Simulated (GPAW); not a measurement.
# Transmission: Al chain with two N atoms in line

The transmission of an Al chain with two N atoms in line, at zero bias (PBE in GPAW, DZP basis). The grey steps count the channels that the perfect lead has open at each energy, the most that could pass. Both spins are treated alike.

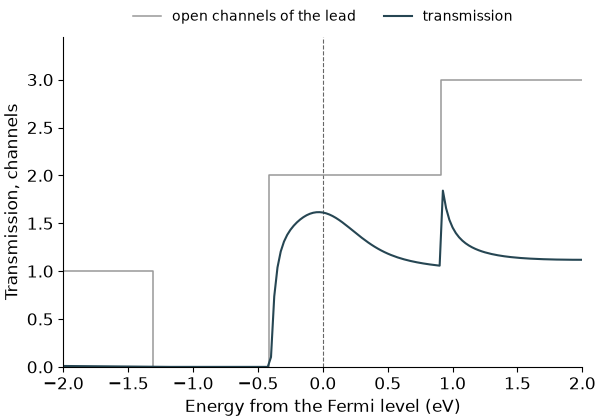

At the Fermi level the lead offers two channels for each spin, of which 1.61 get through. That makes a conductance of 1.61 G₀ (G₀ = 2e²/h). The leads are straight, evenly spaced chains, which a free chain of such atoms needn't be.

Unless a measurement is named, the values are calculated.

Run time: 100 s on 1 thread of Arm Neoverse V1, shared host (GPAW, transmission, PBE, LCAO, Al7N, 16 atoms, k-mesh 1×1×2, basis dzp, transverse mesh 1×1).
